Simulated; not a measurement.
At²⁸⁺ (Z = 85, 57 electrons) in the configuration [Kr] 4d10 4f10 5p1 (high spin). Level of theory: scalar-relativistic Kohn-Sham, PBE, spin-polarised, spherical densities, finite nucleus. Computed with the in-house radial solver.

```
Z 85
configuration [Kr] 4d10 4f10 5p1
relativity scalar-relativistic
functional pbe,pbe
spin polarised
nucleus finite rms 5.5391 fm
c 137.035999084
```

The run was one of a batch (task.json lists them), launched with:
```bash
python run_ks.py task.json out
```

Wanted: the screened charge −r V(r) of the Kohn-Sham potential of spin up.

Close to the nucleus it reaches 84.8, near the nuclear charge 85; inside the finite nucleus, left of the plot, it would fall to zero. It falls through 56.5, midway between the nuclear and the ionic charge, at r = 0.091 bohr, and stands at 28.02 at the end of the plot (r = 2.2 bohr); the net charge is +28. The exact potential would level off one unit above the net charge.

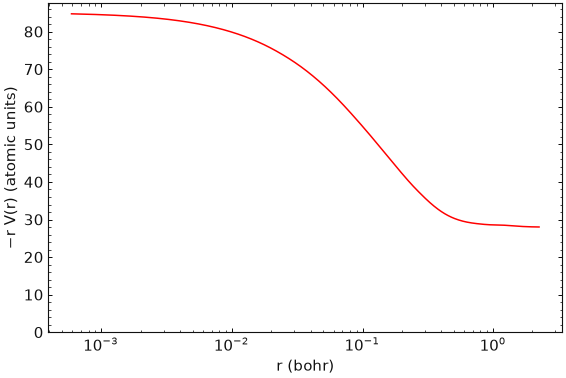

The run behind this took 0.29 s on one thread (processor not recorded).
